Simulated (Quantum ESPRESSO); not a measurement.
# BP, zinc blende or diamond type, strained in the (001) plane, stepped through biaxial strain in the plane, part 4 of 5

Aim: how the results for BP, zinc blende or diamond type, strained in the (001) plane change with biaxial strain in the plane.

Quantum ESPRESSO 7.5; plane-wave DFT, PBE, GBRV ultrasoft pseudopotentials.

So far. Step 2 (Relaxing cell and ions of the reference):  The last row is no step: it is a fresh SCF in the final cell with a new plane-wave basis, +0 meV from the row before. Step 3 (Variable-cell relaxation, -4 %):  The last row is no step: it is a fresh SCF in the final cell with a new plane-wave basis, -0 meV from the row before.

## Step 6: Variable-cell relaxation, -3 %

Contents of m1.relax.in:

```
&control
  prefix = 'm1.relax'
  outdir = './out'
  pseudo_dir = './pseudo'
  nstep = 40
  forc_conv_thr = 0.001
  calculation = 'vc-relax'
/
&system
  ibrav = 0
  nat = 4
  ntyp = 2
  ecutwfc = 50
  ecutrho = 250
  occupations = 'fixed'
/
&electrons
  conv_thr = 1e-10
  mixing_beta = 0.6
  electron_maxstep = 120
/
&ions
/
&cell
  cell_dofree = 'z'
  press_conv_thr = 0.3
/
ATOMIC_SPECIES
  B   10.8100  b_pbe_v1.4.uspp.F.UPF
  P   30.9738  p_pbe_v1.5.uspp.F.UPF
CELL_PARAMETERS angstrom
  3.11841265576000 0.00000000000000 0.00000000000000
  0.00000000000000 3.11841265576000 0.00000000000000
  0.00000000000000 0.00000000000000 4.54592572100000
ATOMIC_POSITIONS crystal
  B   0.000000000000 0.000000000000 0.000000000000
  P   0.500000000000 0.000000000000 0.250000559700
  B   0.500000000000 0.500000000000 0.500000000000
  P   0.000000000000 0.500000000000 0.749999440300
K_POINTS automatic
  8 8 6 0 0 0
```

On the command line:

```bash
> OMP_NUM_THREADS=1 mpirun -n 4 pw.x -nk 4 -in m1.relax.in > m1.relax.out
```

Output:

```text
[banner, memory and clock lines left out]
Program PWSCF v.7.5 starts
[...]
Message from routine setup:
[...]
number of electrons       =        16.00
     number of Kohn-Sham states=            8
     kinetic-energy cutoff     =      50.0000  Ry
     charge density cutoff     =     250.0000  Ry
[...]
number of k points=    60
[...]
Dense  grid:    19883 G-vectors     FFT dimensions: (  30,  30,  45)
[...]
Starting wfcs are   16 randomized atomic wfcs
[...]
estimated scf accuracy    <       0.31934260 Ry
[...]
estimated scf accuracy    <       0.01359707 Ry
[...]
estimated scf accuracy    <       0.00186287 Ry
[...]
estimated scf accuracy    <       0.00014676 Ry
[...]
estimated scf accuracy    <       0.00030258 Ry
[...]
estimated scf accuracy    <       0.00020834 Ry
[...]
estimated scf accuracy    <       0.00003194 Ry
[...]
estimated scf accuracy    <       0.00002323 Ry
[...]
estimated scf accuracy    <       0.00001513 Ry
[...]
estimated scf accuracy    <       0.00000179 Ry
[...]
estimated scf accuracy    <       0.00000042 Ry
[...]
estimated scf accuracy    <       0.00000069 Ry
[...]
estimated scf accuracy    <       0.00000023 Ry
[...]
estimated scf accuracy    <       0.00000001 Ry
[...]
estimated scf accuracy    <          3.2E-09 Ry
[...]
estimated scf accuracy    <          2.9E-10 Ry
[...]
estimated scf accuracy    <          1.1E-10 Ry
[...]
highest occupied level (ev):    10.0888
!    total energy              =     -43.93847836 Ry
     estimated scf accuracy    <          6.0E-11 Ry
[...]
one-electron contribution =      14.52319729 Ry
     hartree contribution      =       2.43139984 Ry
     xc contribution           =     -18.13863488 Ry
     ewald contribution        =     -42.75444060 Ry
     convergence has been achieved in  18 iterations
[...]
Total force =     0.000001     Total SCF correction =     0.000000
[...]
estimated scf accuracy    <       0.00003715 Ry
[...]
estimated scf accuracy    <       0.00000109 Ry
[...]
estimated scf accuracy    <       0.00000028 Ry
[...]
estimated scf accuracy    <       0.00000020 Ry
[...]
estimated scf accuracy    <       0.00000004 Ry
[...]
estimated scf accuracy    <       0.00000005 Ry
[...]
estimated scf accuracy    <       0.00000001 Ry
[...]
estimated scf accuracy    <          6.6E-10 Ry
[...]
estimated scf accuracy    <          6.5E-10 Ry
[...]
estimated scf accuracy    <          6.0E-10 Ry
[...]
estimated scf accuracy    <          1.4E-10 Ry
[...]
highest occupied level (ev):     9.9999
!    total energy              =     -43.93906955 Ry
     estimated scf accuracy    <          9.3E-12 Ry
[...]
one-electron contribution =      14.36578375 Ry
     hartree contribution      =       2.44415905 Ry
     xc contribution           =     -18.11378602 Ry
     ewald contribution        =     -42.63522633 Ry
     convergence has been achieved in  12 iterations
[...]
Total force =     0.000001     Total SCF correction =     0.000000
[...]
estimated scf accuracy    <       0.00000967 Ry
[...]
estimated scf accuracy    <       0.00000032 Ry
[...]
estimated scf accuracy    <       0.00000007 Ry
[...]
estimated scf accuracy    <       0.00000002 Ry
[...]
estimated scf accuracy    <       0.00000003 Ry
[...]
estimated scf accuracy    <          4.3E-10 Ry
[...]
estimated scf accuracy    <          9.2E-11 Ry
[...]
estimated scf accuracy    <          3.7E-11 Ry
[...]
estimated scf accuracy    <          2.3E-12 Ry
[...]
highest occupied level (ev):     9.9579
!    total energy              =     -43.93914034 Ry
     estimated scf accuracy    <          7.4E-13 Ry
[...]
one-electron contribution =      14.29129857 Ry
     hartree contribution      =       2.45008493 Ry
     xc contribution           =     -18.10188739 Ry
     ewald contribution        =     -42.57863646 Ry
     convergence has been achieved in  10 iterations
[...]
Total force =     0.000000     Total SCF correction =     0.000000
[...]
number of electrons       =        16.00
     number of Kohn-Sham states=            8
     kinetic-energy cutoff     =      50.0000  Ry
     charge density cutoff     =     250.0000  Ry
[...]
number of k points=    60
[...]
Dense  grid:    20163 G-vectors     FFT dimensions: (  30,  30,  45)
[...]
Starting wfcs are   16 randomized atomic wfcs
[...]
estimated scf accuracy    <       0.34940063 Ry
[...]
estimated scf accuracy    <       0.02145896 Ry
[...]
estimated scf accuracy    <       0.00204683 Ry
[...]
estimated scf accuracy    <       0.00032848 Ry
[...]
estimated scf accuracy    <       0.00004013 Ry
[...]
estimated scf accuracy    <       0.00000324 Ry
[...]
estimated scf accuracy    <       0.00000616 Ry
[...]
estimated scf accuracy    <       0.00000007 Ry
[...]
estimated scf accuracy    <       0.00000020 Ry
[...]
estimated scf accuracy    <       0.00000020 Ry
[...]
estimated scf accuracy    <          4.9E-10 Ry
[...]
estimated scf accuracy    <       0.00000005 Ry
[...]
estimated scf accuracy    <          3.4E-09 Ry
[...]
estimated scf accuracy    <          1.6E-12 Ry
[...]
estimated scf accuracy    <          4.1E-12 Ry
[...]
estimated scf accuracy    <          2.9E-12 Ry
[...]
highest occupied level (ev):     9.9579
!    total energy              =     -43.93915323 Ry
     estimated scf accuracy    <          8.7E-14 Ry
[...]
one-electron contribution =      14.29126546 Ry
     hartree contribution      =       2.45009231 Ry
     xc contribution           =     -18.10187455 Ry
     ewald contribution        =     -42.57863646 Ry
     convergence has been achieved in  17 iterations
[...]
Total force =     0.000000     Total SCF correction =     0.000000
[...]
```

Elapsed: 17 s, on 4 MPI ranks of Intel Xeon 6975P-C (Granite Rapids), shared host; peak memory 0.34 GiB; 68 s of CPU time.

Relaxation path:

| step | energy less that of the first step (eV) | largest force (eV/Å) | volume (Å³) |
| --- | --- | --- | --- |
| 1 | 0.0000 | 0.0000 | 44.21 |
| 2 | -0.0080 | 0.0000 | 44.59 |
| 3 | -0.0090 | 0.0000 | 44.77 |
| 4 | -0.0092 | 0.0000 | 44.77 |

| conventional cell, symmetrised | before | after | change |
| --- | --- | --- | --- |
| a (Å) | 3.118 | 3.118 | +0.0 % |
| b (Å) | 3.118 | 3.118 | +0.0 % |
| c (Å) | 4.546 | 4.604 | +1.3 % |
| volume (Å³/atom) | 11.05 | 11.19 | +1.3 % |

Final coordinates:

```xyz
4
Lattice="3.1184 0.0000 0.0000 0.0000 3.1184 0.0000 0.0000 0.0000 4.6042" Properties=species:S:1:pos:R:3 pbc="T T T"
B     0.0000    0.0000    0.0000
P     1.5592    0.0000    1.1511
B     1.5592    1.5592    2.3021
P     0.0000    1.5592    3.4532
```

 The last row is no step: it is a fresh SCF in the final cell with a new plane-wave basis, -0 meV from the row before.

Read from the output:

| Property | Result |
| --- | --- |
| free energy | -597.8226 eV |
| valence top, on the run's zero | 9.958 eV |

## Step 7: Ground state, -3 %

Contents of m1.scf.in:

```
&control
  prefix = 'm1.scf'
  outdir = './out'
  pseudo_dir = './pseudo'
  calculation = 'scf'
  tprnfor = .true.
/
&system
  ibrav = 0
  nat = 4
  ntyp = 2
  ecutwfc = 40
  ecutrho = 200
  occupations = 'fixed'
  nbnd = 12
/
&electrons
  conv_thr = 1e-09
  mixing_beta = 0.6
  electron_maxstep = 120
/
ATOMIC_SPECIES
  B   10.8100  b_pbe_v1.4.uspp.F.UPF
  P   30.9738  p_pbe_v1.5.uspp.F.UPF
CELL_PARAMETERS angstrom
  3.11841265600000 0.00000000000000 0.00000000000000
  0.00000000000000 3.11841265600000 0.00000000000000
  0.00000000000000 0.00000000000000 4.60420722400000
ATOMIC_POSITIONS crystal
  B   0.000000000000 0.000000000000 0.000000000000
  P   0.500000000000 0.000000000000 0.250000723900
  B   0.500000000000 0.500000000000 0.500000000000
  P   0.000000000000 0.500000000000 0.749999276100
K_POINTS automatic
  8 8 6 0 0 0
```

On the command line:

```bash
> OMP_NUM_THREADS=1 mpirun -n 4 pw.x -nk 4 -in m1.scf.in > m1.scf.out
```

Output:

```text
[banner, memory and clock lines left out]
Program PWSCF v.7.5 starts
[...]
Message from routine setup:
[...]
number of electrons       =        16.00
     number of Kohn-Sham states=           12
     kinetic-energy cutoff     =      40.0000  Ry
     charge density cutoff     =     200.0000  Ry
[...]
number of k points=    60
[...]
Dense  grid:    14495 G-vectors     FFT dimensions: (  27,  27,  40)
[...]
Starting wfcs are   16 randomized atomic wfcs
[...]
estimated scf accuracy    <       0.33785853 Ry
[...]
estimated scf accuracy    <       0.02552063 Ry
[...]
estimated scf accuracy    <       0.00184980 Ry
[...]
estimated scf accuracy    <       0.00020046 Ry
[...]
estimated scf accuracy    <       0.00003101 Ry
[...]
estimated scf accuracy    <       0.00000034 Ry
[...]
estimated scf accuracy    <       0.00000075 Ry
[...]
estimated scf accuracy    <          5.0E-09 Ry
[...]
highest occupied, lowest unoccupied level (ev):     9.9584   10.8582
!    total energy              =     -43.93897444 Ry
     estimated scf accuracy    <          2.5E-10 Ry
[...]
one-electron contribution =      14.29180111 Ry
     hartree contribution      =       2.44995425 Ry
     xc contribution           =     -18.10209333 Ry
     ewald contribution        =     -42.57863646 Ry
     convergence has been achieved in   9 iterations
[...]
Total force =     0.000001     Total SCF correction =     0.000005
[...]
```

It took 3.7 s on 4 MPI ranks; peak memory 0.28 GiB.

This step gave:

| Property | Result |
| --- | --- |
| free energy | -597.8202 eV |
| conduction bottom, on the run's zero | 10.86 eV |
| gap by band count | 0.8998 eV |

## Step 8: Complex bands with pwcond.x, -3 %

Contents of m1.cbs.in:

```
&inputcond
  outdir = './out'
  prefixl = 'm1.scf'
  band_file = 'm1.cbs'
  ikind = 0
  ewind = 4.0
  epsproj = 1e-05
  nz1 = 7
  energy0 = 3.5
  denergy = -0.1
/
3
  0.00000000 0.00000000 1.00000000
  0.50000000 0.00000000 1.00000000
  0.50000000 0.50000000 1.00000000
46
```

On the command line:

```bash
> OMP_NUM_THREADS=1 mpirun -n 4 pwcond.x -in m1.cbs.in > m1.cbs.out
```

Output:

```text
[banner, memory and clock lines left out]
Program PWCOND v.7.5 starts
[citation notice left out]

[...]
./out/m1.scf.save/

     IMPORTANT: XC functional enforced from input :
     Exchange-correlation= PBE
                           (   1   4   3   4   0   0   0)
     Any further DFT definition will be discarded
     Please, verify this is what you really want

     Reading collected, re-writing distributed wavefunctions

===== INPUT FILE containing the left lead =====

     GEOMETRY:

     lattice parameter (alat)  =       5.8929  a.u.
[...]
-0.0633290  -0.0000000   3.4000000
   0.0869713   0.0000000   3.4000000
  -0.3422943   0.0000000   3.4000000
[... further energies and points left out ...]
---  E-Ef =   -0.9000000  k =    0.5000000   0.5000000
---  ie =         45  ik =          3
 Nchannels of the left tip =            0
 Right moving states:
   k1(2pi/a)   k2(2pi/a)   E-Ef (eV)
 Left moving states:
   k1(2pi/a)   k2(2pi/a)   E-Ef (eV)

---  E-Ef =   -1.0000000  k =    0.5000000   0.5000000
---  ie =         46  ik =          3
 Nchannels of the left tip =            0
 Right moving states:
   k1(2pi/a)   k2(2pi/a)   E-Ef (eV)
 Left moving states:
   k1(2pi/a)   k2(2pi/a)   E-Ef (eV)

[...]
```

Wall time 26 s (4 MPI ranks); peak memory 0.25 GiB; 1.7 min of CPU time.

K across = (0, 0) in the cell's reciprocal vectors; values within 0.0025 1/Å of each other count once, columns are sorted by size at each energy, a dash where no further value was kept. Table of Im kz of the slowest decaying states by energy, zero at the highest filled level of the SCF mesh:

| energy (eV) | decay 1 (Å⁻¹) | decay 2 (Å⁻¹) | decay 3 (Å⁻¹) |
| --- | --- | --- | --- |
| -1.0000 | 0.861 | 1.95 | 1.97 |
| -0.8000 | 0.825 | 1.94 | 1.96 |
| -0.5000 | 0.769 | 1.92 | 1.94 |
| -0.3000 | 0.116 | 0.729 | 1.9 |
| 0.0000 | 0.005 | 0.196 | 0.665 |
| 0.2000 | 0.108 | 0.232 | 0.618 |
| 0.5000 | 0.159 | 0.276 | 0.54 |
| 0.7000 | 0.18 | 0.299 | 0.48 |
| 1.0000 | 0.2 | 0.33 | 0.37 |
| 1.2000 | 0.207 | 0.269 | 0.348 |
| 1.5000 | 0.12 | 0.212 | 0.371 |
| 1.7000 | 0.126 | 0.211 | 0.385 |
| 2.0000 | 0.204 | 0.403 | 1.73 |
| 2.2000 | 0.195 | 0.414 | 1.71 |
| 2.5000 | 0.174 | 0.428 | 1.69 |
| 2.7000 | 0.154 | 0.437 | 1.67 |
| 3.0000 | 0.109 | 0.449 | 1.65 |
| 3.2000 | 0.053 | 0.456 | 1.63 |
| 3.5000 | 0.042 | 0.466 | 1.60 |

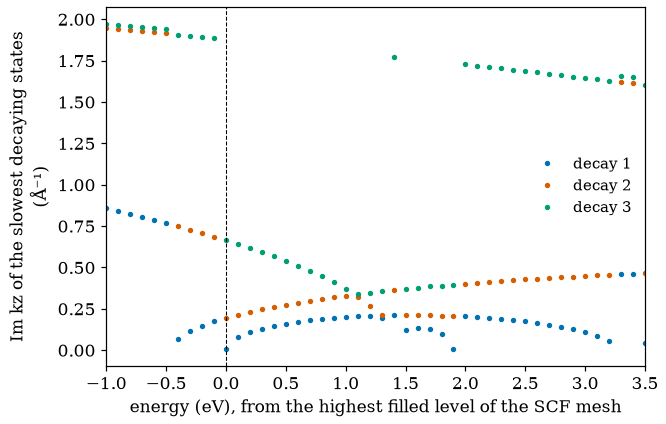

Im kz of the slowest decaying states against energy.

## Step 9: Variable-cell relaxation, 3 %

Contents of m7.relax.in:

```
&control
  prefix = 'm7.relax'
  outdir = './out'
  pseudo_dir = './pseudo'
  nstep = 40
  forc_conv_thr = 0.001
  calculation = 'vc-relax'
/
&system
  ibrav = 0
  nat = 4
  ntyp = 2
  ecutwfc = 50
  ecutrho = 250
  occupations = 'fixed'
/
&electrons
  conv_thr = 1e-10
  mixing_beta = 0.6
  electron_maxstep = 120
/
&ions
/
&cell
  cell_dofree = 'z'
  press_conv_thr = 0.3
/
ATOMIC_SPECIES
  B   10.8100  b_pbe_v1.4.uspp.F.UPF
  P   30.9738  p_pbe_v1.5.uspp.F.UPF
CELL_PARAMETERS angstrom
  3.31130416024000 0.00000000000000 0.00000000000000
  0.00000000000000 3.31130416024000 0.00000000000000
  0.00000000000000 0.00000000000000 4.54592572100000
ATOMIC_POSITIONS crystal
  B   0.000000000000 0.000000000000 0.000000000000
  P   0.500000000000 0.000000000000 0.250000559700
  B   0.500000000000 0.500000000000 0.500000000000
  P   0.000000000000 0.500000000000 0.749999440300
K_POINTS automatic
  8 8 6 0 0 0
```

On the command line:

```bash
> OMP_NUM_THREADS=1 mpirun -n 4 pw.x -nk 4 -in m7.relax.in > m7.relax.out
```

Output:

```text
[banner, memory and clock lines left out]
Program PWSCF v.7.5 starts
[...]
Message from routine setup:
[...]
number of electrons       =        16.00
     number of Kohn-Sham states=            8
     kinetic-energy cutoff     =      50.0000  Ry
     charge density cutoff     =     250.0000  Ry
[...]
number of k points=    60
[...]
Dense  grid:    22427 G-vectors     FFT dimensions: (  32,  32,  45)
[...]
Starting wfcs are   16 randomized atomic wfcs
[...]
estimated scf accuracy    <       0.23581738 Ry
[...]
estimated scf accuracy    <       0.01299046 Ry
[...]
estimated scf accuracy    <       0.00178210 Ry
[...]
estimated scf accuracy    <       0.00017533 Ry
[...]
estimated scf accuracy    <       0.00058827 Ry
[...]
estimated scf accuracy    <       0.00006761 Ry
[...]
estimated scf accuracy    <       0.00000883 Ry
[...]
estimated scf accuracy    <       0.00001644 Ry
[...]
estimated scf accuracy    <       0.00000021 Ry
[...]
estimated scf accuracy    <       0.00000041 Ry
[...]
estimated scf accuracy    <       0.00000048 Ry
[...]
estimated scf accuracy    <       0.00000004 Ry
[...]
estimated scf accuracy    <       0.00000029 Ry
[...]
estimated scf accuracy    <       0.00000016 Ry
[...]
estimated scf accuracy    <       0.00000004 Ry
[...]
estimated scf accuracy    <          9.4E-09 Ry
[...]
estimated scf accuracy    <          1.0E-09 Ry
[...]
estimated scf accuracy    <          2.0E-10 Ry
[...]
estimated scf accuracy    <          1.6E-10 Ry
[...]
highest occupied level (ev):     8.5406
!    total energy              =     -43.93960622 Ry
     estimated scf accuracy    <          5.0E-11 Ry
[...]
one-electron contribution =      12.29835788 Ry
     hartree contribution      =       2.65409484 Ry
     xc contribution           =     -17.81472787 Ry
     ewald contribution        =     -41.07733107 Ry
     convergence has been achieved in  20 iterations
[...]
Total force =     0.000001     Total SCF correction =     0.000000
[...]
estimated scf accuracy    <       0.00001735 Ry
[...]
estimated scf accuracy    <       0.00000074 Ry
[...]
estimated scf accuracy    <       0.00000014 Ry
[...]
estimated scf accuracy    <       0.00000004 Ry
[...]
estimated scf accuracy    <       0.00000005 Ry
[...]
estimated scf accuracy    <          1.1E-09 Ry
[...]
estimated scf accuracy    <          1.2E-09 Ry
[...]
estimated scf accuracy    <          3.1E-10 Ry
[...]
highest occupied level (ev):     8.6627
!    total energy              =     -43.94001906 Ry
     estimated scf accuracy    <          1.2E-11 Ry
[...]
one-electron contribution =      12.41831303 Ry
     hartree contribution      =       2.63984312 Ry
     xc contribution           =     -17.83080870 Ry
     ewald contribution        =     -41.16736651 Ry
     convergence has been achieved in   9 iterations
[...]
Total force =     0.000001     Total SCF correction =     0.000000
[...]
estimated scf accuracy    <       0.00001845 Ry
[...]
estimated scf accuracy    <       0.00000079 Ry
[...]
estimated scf accuracy    <       0.00000015 Ry
[...]
estimated scf accuracy    <       0.00000004 Ry
[...]
estimated scf accuracy    <       0.00000006 Ry
[...]
estimated scf accuracy    <          1.0E-09 Ry
[...]
estimated scf accuracy    <          1.0E-09 Ry
[...]
estimated scf accuracy    <          2.8E-10 Ry
[...]
estimated scf accuracy    <          5.6E-12 Ry
[...]
estimated scf accuracy    <          1.3E-11 Ry
[...]
estimated scf accuracy    <          2.1E-12 Ry
[...]
highest occupied level (ev):     8.7901
!    total energy              =     -43.94016124 Ry
     estimated scf accuracy    <          2.7E-15 Ry
[...]
one-electron contribution =      12.54443284 Ry
     hartree contribution      =       2.62469874 Ry
     xc contribution           =     -17.84751101 Ry
     ewald contribution        =     -41.26178181 Ry
     convergence has been achieved in  12 iterations
[...]
Total force =     0.000001     Total SCF correction =     0.000000
[...]
estimated scf accuracy    <          3.3E-09 Ry
[...]
estimated scf accuracy    <          1.6E-10 Ry
[...]
estimated scf accuracy    <          2.7E-11 Ry
[...]
estimated scf accuracy    <          6.4E-12 Ry
[...]
estimated scf accuracy    <          2.0E-11 Ry
[...]
highest occupied level (ev):     8.7884
!    total energy              =     -43.94016127 Ry
     estimated scf accuracy    <          5.4E-13 Ry
[...]
one-electron contribution =      12.54274125 Ry
     hartree contribution      =       2.62490314 Ry
     xc contribution           =     -17.84728840 Ry
     ewald contribution        =     -41.26051726 Ry
     convergence has been achieved in   6 iterations
[...]
Total force =     0.000000     Total SCF correction =     0.000000
[...]
number of electrons       =        16.00
     number of Kohn-Sham states=            8
     kinetic-energy cutoff     =      50.0000  Ry
     charge density cutoff     =     250.0000  Ry
[...]
number of k points=    60
[...]
Dense  grid:    22195 G-vectors     FFT dimensions: (  32,  32,  45)
[...]
Starting wfcs are   16 randomized atomic wfcs
[...]
estimated scf accuracy    <       0.28002632 Ry
[...]
estimated scf accuracy    <       0.02213224 Ry
[...]
estimated scf accuracy    <       0.00206673 Ry
[...]
estimated scf accuracy    <       0.00049786 Ry
[...]
estimated scf accuracy    <       0.00004259 Ry
[...]
estimated scf accuracy    <       0.00000802 Ry
[...]
estimated scf accuracy    <       0.00000792 Ry
[...]
estimated scf accuracy    <       0.00000003 Ry
[...]
estimated scf accuracy    <       0.00000022 Ry
[...]
estimated scf accuracy    <       0.00000019 Ry
[...]
estimated scf accuracy    <          6.5E-09 Ry
[...]
estimated scf accuracy    <       0.00000002 Ry
[...]
estimated scf accuracy    <          8.5E-09 Ry
[...]
estimated scf accuracy    <          2.3E-10 Ry
[...]
estimated scf accuracy    <          1.8E-10 Ry
[...]
estimated scf accuracy    <          4.0E-11 Ry
[...]
estimated scf accuracy    <          1.3E-11 Ry
[...]
estimated scf accuracy    <          8.9E-12 Ry
[...]
highest occupied level (ev):     8.7884
!    total energy              =     -43.94014867 Ry
     estimated scf accuracy    <          2.0E-13 Ry
[...]
one-electron contribution =      12.54277209 Ry
     hartree contribution      =       2.62489664 Ry
     xc contribution           =     -17.84730014 Ry
     ewald contribution        =     -41.26051726 Ry
     convergence has been achieved in  19 iterations
[...]
Total force =     0.000000     Total SCF correction =     0.000000
[...]
```

Wall time 21 s (4 MPI ranks); peak memory 0.35 GiB; 83 s of CPU time.

Relaxation path:

| step | energy less that of the first step (eV) | largest force (eV/Å) | volume (Å³) |
| --- | --- | --- | --- |
| 1 | 0.0000 | 0.0000 | 49.84 |
| 2 | -0.0056 | 0.0000 | 49.53 |
| 3 | -0.0076 | 0.0000 | 49.20 |
| 4 | -0.0076 | 0.0000 | 49.20 |
| 5 | -0.0074 | 0.0000 | 49.20 |

| conventional cell, symmetrised | before | after | change |
| --- | --- | --- | --- |
| a (Å) | 3.311 | 3.311 | -0.0 % |
| b (Å) | 3.311 | 3.311 | -0.0 % |
| c (Å) | 4.546 | 4.487 | -1.3 % |
| volume (Å³/atom) | 12.46 | 12.30 | -1.3 % |

The relaxed structure:

```xyz
4
Lattice="3.3113 0.0000 0.0000 0.0000 3.3113 0.0000 0.0000 0.0000 4.4874" Properties=species:S:1:pos:R:3 pbc="T T T"
B     0.0000    0.0000    0.0000
P     1.6557    0.0000    1.1218
B     1.6557    1.6557    2.2437
P     0.0000    1.6557    3.3655
```

 The last row is no step: it is a fresh SCF in the final cell with a new plane-wave basis, +0 meV from the row before.

Read from the output:

```
free energy                    : -597.8362 eV
valence top, on the run's zero : 8.788 eV
```

(Part 4 of 5 ends here.)

[Logs are printed without paths, hosts, clocks, repeated set-up lines and the standing remarks that a program may print on its own settings, such as how far it seeks lower states.]

[Hosts, paths, dates, database ids (printed as entryN), source tags and the programs' standing remarks are cut or masked in the printed files.]

[Maps of the electrostatic potential energy from the unnamed code leave out the sawtooth potential of an applied field or a dipole correction, so their vacuum need not be flat; planar profiles and work functions include it.]
